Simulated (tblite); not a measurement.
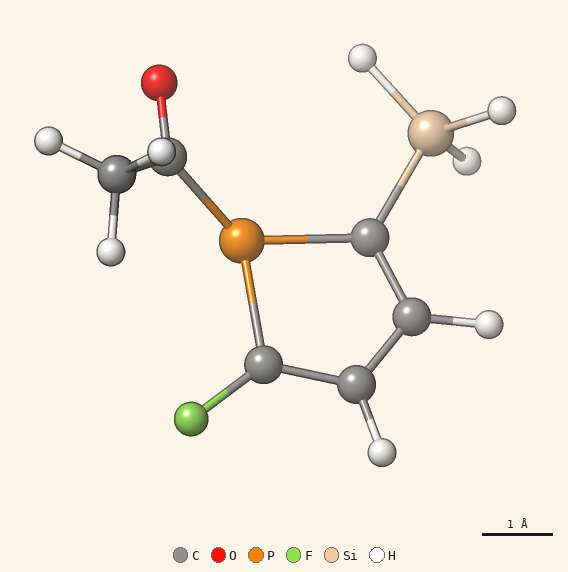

Starting structure of C$_{6}$H$_{8}$FOPSi. The picture is a ball-and-stick view, seen at a tilt.

Computed with GFN2-xTB geometry optimisation, gas phase (tblite).

```xyz
18

C     3.0473    0.3569   -0.1950
C     1.8468    0.8033    0.5799
O     1.8564    1.8829    1.1225
P     0.3253   -0.1850    0.8342
C     0.0859   -1.9614    0.1139
F     1.0691   -2.9070    0.2505
C    -1.1235   -2.0648   -0.5248
C    -1.8841   -0.9578   -0.5020
C    -1.3677    0.1193    0.1273
Si   -2.2185    1.7768    0.2988
H     2.9862   -0.7666   -0.2168
H     2.9380    0.6994   -1.2591
H     3.9652    0.7039    0.2936
H    -1.4283   -3.0146   -1.0056
H    -2.8964   -0.9164   -0.9793
H    -1.2653    2.7285    0.8979
H    -2.5972    2.1605   -1.0529
H    -3.3480    1.5485    1.2055
```

### What does the optimiser find from here?

Over 174 geometry steps the energy falls by 127.1 kJ/mol. The atom that moves furthest after the best rigid fit is H18 (1.32 Å). By element the largest moves are H 1.32 Å, O 0.94 Å, C 0.48 Å, P 0.39 Å, F 0.24 Å, Si 0.23 Å. Among the contacts that change: P4–C5 1.932 → 1.812 Å, C7–C8 1.343 → 1.435 Å, P4–C9 1.860 → 1.811 Å, C8–H15 1.120 → 1.078 Å. Among the angles between lasting bonds that change: C2–P4–C9 128.0° → 99.4°, C2–P4–C5 123.2° → 101.9°, C1–C2–P4 125.2° → 114.9°. Among other motions, torsion angles change about C9–Si10 by about 65°, C2–P4 by about 30°.

Final geometry:

```xyz
18

C     2.7476    0.0675    0.0462
C     1.4695    0.7437    0.4309
O     1.2663    1.9243    0.3945
P     0.1571   -0.3909    1.1256
C     0.2791   -1.8229    0.0223
F     1.2344   -2.7602    0.1526
C    -0.7725   -1.9121   -0.8142
C    -1.6276   -0.7625   -0.7285
C    -1.2688    0.1848    0.1697
Si   -2.1355    1.8246    0.5028
H     3.0089   -0.6899    0.7842
H     2.6047   -0.4355   -0.9106
H     3.5483    0.7979   -0.0505
H    -0.9417   -2.7236   -1.5015
H    -2.4873   -0.6615   -1.3717
H    -1.3351    2.9267   -0.0209
H    -3.4252    1.7489   -0.1906
H    -2.3311    1.9471    1.9483
```

The end point in the same view:

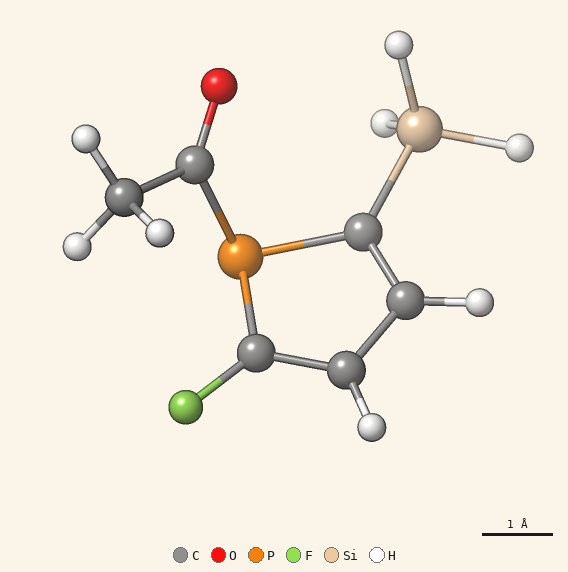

Run time: the GFN2-xTB geometry optimisation behind this (18 atoms in its input) needed 1.9 s of wall time on one thread of Arm Neoverse V1, with a peak memory of 0.18 GiB. The host was shared, so the time is rough.
